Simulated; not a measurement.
# Single-point calculation of BHO2

System: BHO2.
Method: wB97X-V/def2-SVP, RKS.

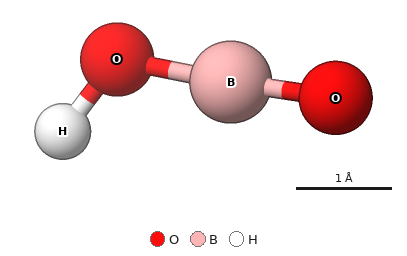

**Figure 1.** The input geometry (ball-and-stick view, seen at a tilt).

Results in brief:

- outcome: converged
- total energy: −175.789474 hartree
- basis functions: 47
- SCF solution under orbital rotations: stable
- hardware: 1 thread of Intel Xeon @ 2.50GHz (Skylake/Cascade Lake), 189 GiB of memory available, shared host
- wall time: 3.3 s
- peak memory: 0.12 GiB

Input:
```yaml
crystal:
  periodic: [false, false, false]
  atoms:
    - {symbol: O, position_ang: [-1.555100, 0.523500, 0.428500]}
    - {symbol: B, position_ang: [-0.423900, 0.132000, 0.248600]}
    - {symbol: O, position_ang: [0.816700, -0.302000, 0.108600]}
    - {symbol: H, position_ang: [1.162300, -0.353500, -0.785700]}
basis:
  gaussian:
    orbitals: def2-SVP
total_charge: 0
hamiltonian:
  xc: {name: wB97X-V}
```

Launched with:
```bash
dft run in.yaml --threads 1 --pin off --max-ram 2610MiB --events-out events.jsonl --progress --plain --runs-dir runs
```

What the program printed:
```
Functional definition: wB97X-V
  name "wB97X-V"
  parameter omega = 0.3/bohr
  parameter cx = 0.167
  parameter cx1 = 0.603
  parameter cx2 = 1.194
  parameter css0 = 0.556
  parameter css1 = -0.257
  parameter cos0 = 1.219
  parameter cos1 = -1.850
  parameter b = 6.0
  parameter c = 0.01
  exchange = spin_sum(e_x_unif_sr(omega)*poly(b97_u_x, 1 - cx, cx1, cx2)) + cx*exact_x_sr(omega) + exact_x_lr(omega)
  correlation = spin_sum(e_c_pw_same_spin*poly(b97_u_same, css0, css1))
      + integral(e_c_pw_opposite_spin*poly(b97_u_opposite, cos0, cos1)) + vv10(b, c)
498 factors; their error is unknown
110 factors; integrals over basis functions are off by at most 9.5e-6 eV
mean field evaluation 1: about -4777.6522 eV, gradient 5.6e1 eV
mean field evaluation 2: about -4774.7112 eV, gradient 7.2e1 eV
mean field evaluation 4: about -4783.4590 eV, gradient 2.7e0 eV
mean field evaluation 8: about -4783.4753 eV, gradient 2.3e-2 eV
mean field -4783.47526879 eV, -175.7894737720 hartree, gradient 6.0e-5 eV, S^2 0.000000; 0 other end points of the search recorded, 0 dependent functions left out
reference -4783.47526760 eV, -175.7894737283 hartree; 11, 11 occupied and 36, 36 virtual orbitals, 498 factors
Total energy: -4783.47526760 eV, -175.7894737283 hartree
```
